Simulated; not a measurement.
A series of calculations on ZrNH5OF2

**1. Relaxation**

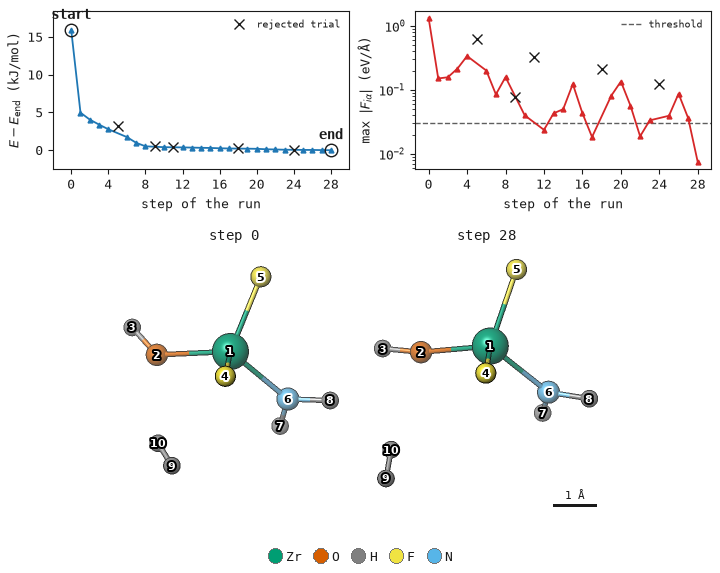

First and last geometry of a relaxation of ZrNH5OF2, with the history of the run. The picture is a ball-and-stick view, seen face on.

The run was meant to prepare an end point of a later path (reaction) calculation, from a guessed geometry; whether the relaxed structure still is that end point isn't judged here.

Level of theory: RKS PBE-D4/def2-SVP. Set-up: no spin polarisation; force threshold 0.03 eV/Å; at most 50 steps.

Question: What do the curves and the structures tell?

Answer: It converged. Over 23 accepted moves (28 points after the start) the energy falls by 15.9 kJ/mol. The largest force component goes from 1.3 to 0.0074 eV/Å. The line search rejected the trial steps at points 5, 9, 11, 18, 24 of the run, counted from 0. The forces were under the threshold at step 12 (counted from 0), but the run went on from there. H9 moves most after the best rigid fit: 0.95 Å. By element the largest moves are H 0.95 Å, O 0.30 Å, N 0.26 Å, Zr 0.23 Å, F 0.22 Å. Near-neighbour distances that change, for instance: Zr1–H9 3.050 → 4.007 Å, Zr1–H10 2.795 → 3.414 Å, Zr1–O2 2.024 → 1.929 Å, H9–H10 0.724 → 0.769 Å. Bond angles that change, for instance: Zr1–O2–H3 135.4° → 164.6°, F5–Zr1–N6 106.9° → 109.0°. The run took 85 s on 2 threads of Arm Neoverse V1, on a shared host, peak memory 0.12 GiB.

Limits of the set-up: the start holds two separate molecules, 2.2 Å apart at their closest, whose relative position is a soft coordinate.

**2. Relaxation**

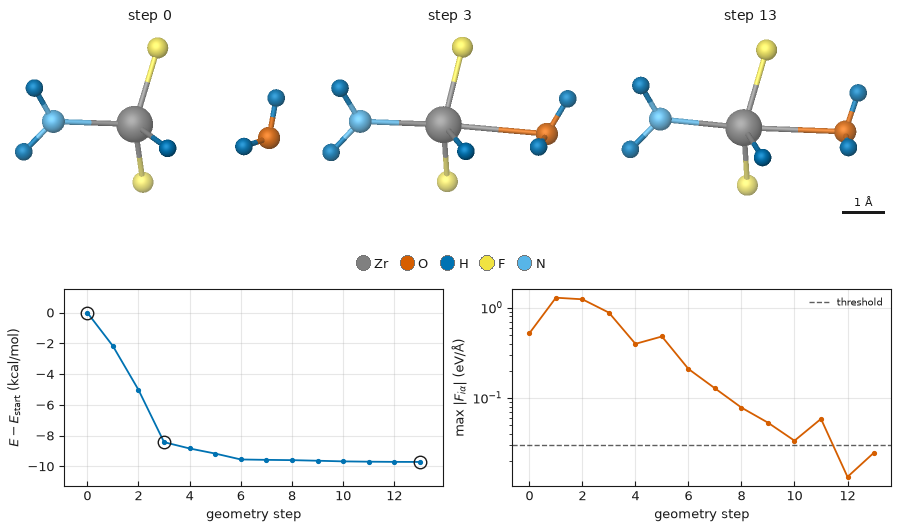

Frames of a relaxation of ZrNH$_{5}$OF$_{2}$, marked on the history of the run. The picture is a ball-and-stick view, seen at a tilt.

The run was meant to prepare an end point of a later path (reaction) calculation, from a guessed geometry; whether the relaxed structure still is that end point isn't judged here.

All numbers below come from RKS PBE-D4/def2-SVP.

Input file:
```yaml
crystal:
  periodic: [false, false, false]
  atoms:
    - { symbol: Zr, position_ang: [-0.195323, -0.638618, -0.160463] }
    - { symbol: O, position_ang: [0.849795, 0.201838, 2.803857] }
    - { symbol: H, position_ang: [-0.006005, 0.570529, 3.099587] }
    - { symbol: F, position_ang: [1.537946, -0.08, -0.752143] }
    - { symbol: F, position_ang: [-1.610806, 0.546981, 0.363873] }
    - { symbol: "N", position_ang: [-0.975058, -1.85344, -1.569829] }
    - { symbol: H, position_ang: [-1.972696, -2.078764, -1.665486] }
    - { symbol: H, position_ang: [-0.462099, -2.313799, -2.330039] }
    - { symbol: H, position_ang: [0.023077, -1.834187, 1.246263] }
    - { symbol: H, position_ang: [0.61597, -0.751442, 2.640181] }
basis:
  gaussian: { orbitals: def2-SVP }
hamiltonian:
  xc: pbe
  dispersion: d4
relax:
  f_tol: 0.03
  max_steps: 50
```

Launched with:
```bash
dft run input.yaml --threads 2 --pin off --max-ram 3072MiB --backend cpu --events-out ev --progress --plain --runs-dir out
```

Describe the path.

Answer. O2 moves most after the best rigid fit: 0.61 Å. By element the largest moves are O 0.61 Å, H 0.49 Å, F 0.29 Å, Zr 0.26 Å, N 0.19 Å. Near-neighbour distances that change, for instance: Zr1–O2 3.254 → 2.428 Å, Zr1–H3 3.482 → 2.864 Å, Zr1–H10 2.918 → 2.751 Å, Zr1–H9 1.859 → 1.893 Å. New bonds form, among them: Zr1–O2 (3.25 → 2.43 Å). Bond angles that change, for instance: F5–Zr1–H9 106.1° → 111.9°, F5–Zr1–N6 106.1° → 101.3°, F4–Zr1–N6 108.0° → 103.6°. After 13 geometry steps the energy has fallen by 9.71 kcal/mol. The largest force component goes from 0.52 to 0.025 eV/Å. From step 0 to 3: O2 moves most (0.56 Å), energy −8.42 kcal/mol. From step 3 to 13: H3 moves most (0.30 Å), energy −1.29 kcal/mol.

**3. Path**

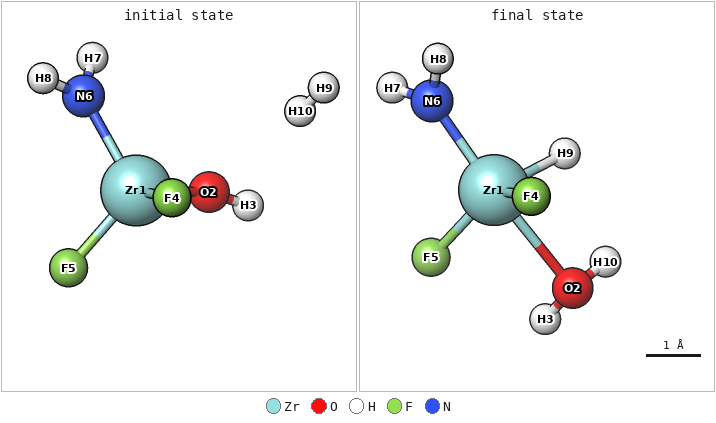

The two relaxed end points of a path for ZrNH5OF2, made up at the start of ZrNH3OF2 and H2. A ball-and-stick model, seen face on.

Computed with an electronic-structure code, RKS PBE-D4/def2-SVP.

Set-up: 5 movable images; climbing image; force threshold 0.05 eV/Å; iteration limit 60.

Start:
```xyz
10

Zr   -0.3177    0.0637   -0.1109
O    -0.4957   -0.1803    1.7943
H    -0.4513   -0.0800    2.7551
F     1.5033    0.0904   -0.7456
F    -1.0924    1.7208   -0.7228
N    -1.2991   -1.4882   -0.9862
H    -1.8260   -2.2275   -0.5077
H    -1.3505   -1.6633   -1.9972
H     1.8544   -2.4885    2.0860
H     1.2798   -1.9779    2.1107
```

End:
```xyz
10

Zr   -0.1448   -0.6653    0.0754
O     0.8336    0.0923    2.1643
H     0.1082    0.5034    2.6773
F     1.4414   -0.0524   -0.8176
F    -1.5443    0.4164    0.8728
N    -1.1737   -1.6312   -1.3865
H    -2.1758   -1.8608   -1.3804
H    -0.7659   -2.0541   -2.2306
H     0.2468   -2.1962    1.1176
H     0.9793   -0.7831    2.5834
```

**What barrier does the band find between them, and by what path?**

The highest point, image 5, lies 1.13 eV above the start and 0.25 eV above the end; the end is at +0.88 eV relative to the start. Breaking: H9–H10 (0.77 → 1.13 at the top → 2.16 Å). Forming: O2–H10 (2.55 → 1.16 at the top → 0.98 Å), Zr1–H9 (4.01 → 2.06 at the top → 1.89 Å). The band converged in 32 iterations. The largest component of the band force went from 17 to 0.049 eV/Å. The climbing image converged on the top of the path. Its vibrational analysis gives one imaginary mode (640i cm⁻¹), as a transition state must have.

Energies of the converged images:

```json
{"image": "0", "path (Å)": "0.00", "E (eV)": "0.000"}
{"image": "1", "path (Å)": "0.88", "E (eV)": "0.018"}
{"image": "2", "path (Å)": "1.75", "E (eV)": "0.016"}
{"image": "3", "path (Å)": "2.63", "E (eV)": "0.030"}
{"image": "4", "path (Å)": "3.50", "E (eV)": "0.294"}
{"image": "5", "path (Å)": "4.38", "E (eV)": "1.127"}
{"image": "6", "path (Å)": "6.85", "E (eV)": "0.877"}
```

The geometry at the top of the path:

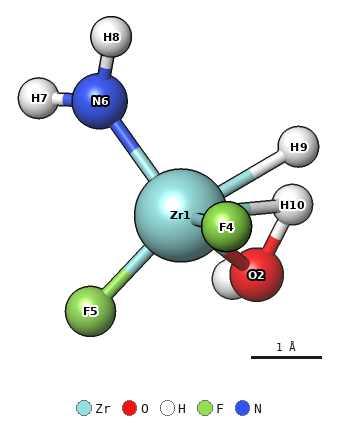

Limits of the set-up: the start holds two separate molecules, 2.5 Å apart at their closest, whose relative position is a soft coordinate.

The run took 6.4 min on 2 threads of Arm Neoverse V1, with other jobs on the host, peak memory 0.12 GiB.
